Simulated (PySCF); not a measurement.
# C3H5N3: what the fields show

Input

```
{"job": {"kind": "nmr", "xc": "PBE0", "basis": "pcSseg-1"}, "charge": 0, "multiplicity": 1}
C     -1.475838     0.016854     0.082744
C     -0.003516     0.097272    -0.066398
C      0.922114     1.019936    -0.243722
N      2.169210     0.442982    -0.218710
N      2.031108    -0.731745     0.146098
N      0.750308    -1.047438     0.146098
H     -1.993903     0.880670    -0.255698
H     -1.946904    -0.826190    -0.510254
H     -1.721148     0.044397     1.201001
H      0.689155     2.041141    -0.474335
H      0.401377    -2.045277     0.187091
```

Command:

```sh
OMP_NUM_THREADS=1 python probes_run.py task.json out
```

Geometry: GFN2-xTB, normal-mode sample at 600 K.

Level of theory: PBE0/pcSseg-1, SCF density, gas phase, non-relativistic in PySCF 2.14.0.

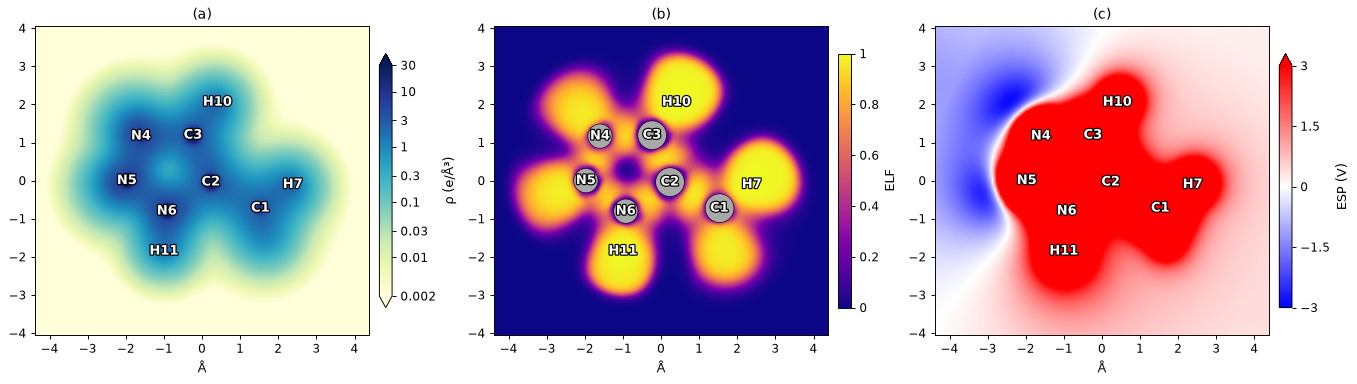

Figure 1. (a) total electron density; (b) electron localisation function; (c) molecular electrostatic potential on the plane of atoms C2, N6 and N5. Grey discs cover the atomic cores in the ELF map.

> Describe what can be read from this map.

- Atoms in the plane: C, N and H.
- N–N (1.24 Å): ρ is about 3.2 e/Å³ halfway; the ELF peaks at about 0.90 between the atoms; a covalent bond.
- C–C (1.32 Å): ρ at the midpoint is about 2.4 e/Å³; the ELF peaks at about 0.95 between the atoms: a multiple bond.
- C–N (1.37 Å): the density is about 2.3 e/Å³ at the midpoint; the ELF peaks at about 0.90 between the atoms; a covalent bond.
- N–H (1.06 Å): ρ at the midpoint is about 2.7 e/Å³; the ELF climbs to about 1 towards the hydrogen, as it does in any bond to H; an ordinary covalent bond to hydrogen.
- N–N (1.32 Å): ρ at the midpoint is about 2.7 e/Å³; the ELF peaks at about 0.90 between the atoms, as expected for a covalent bond.
- The ELF also peaks beside N5 and N4, away from the bonds: lone-pair regions.
- In this plane, outside the dense part of the molecule, the potential is most negative (−2.9 V) near N4.

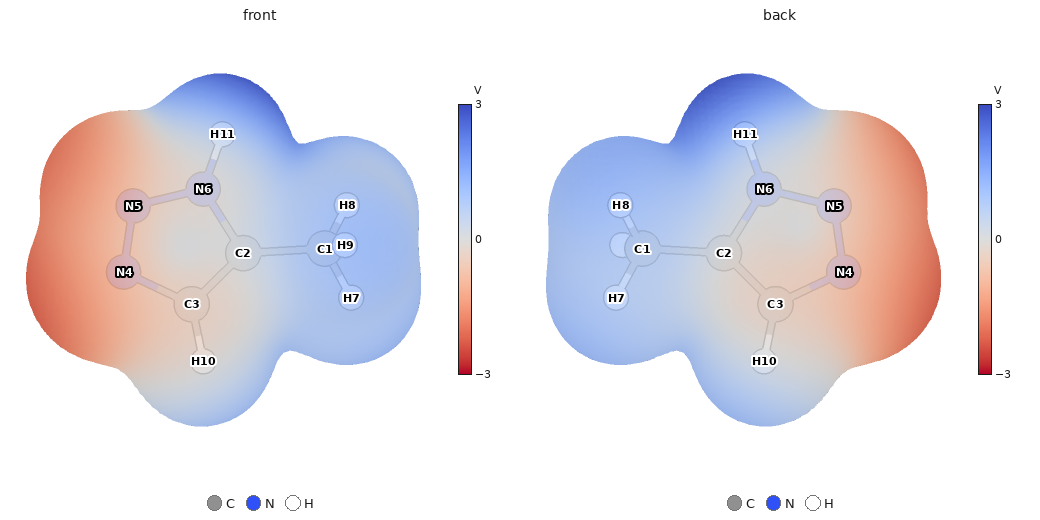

Figure 2. The electrostatic potential painted on the density surface at 0.002 e/bohr³, seen from the front and from behind; the colour scale runs from red (negative) to blue (positive).

> Describe the electrostatic potential map.

The most negative region (about −2.2 V, or −51 kcal/mol for a unit charge) lies over N4, the most positive (about +2.7 V, or +62 kcal/mol for a unit charge) over H11. N4 is a likely acceptor of a hydrogen bond.

Time and hardware: the PBE0/pcSseg-1 NMR shielding run behind this (11 atoms in its input) needed 13 s of wall time on one thread of Arm Neoverse V1, with a peak memory of 0.56 GiB. The host was shared with other jobs, which can slow a run.
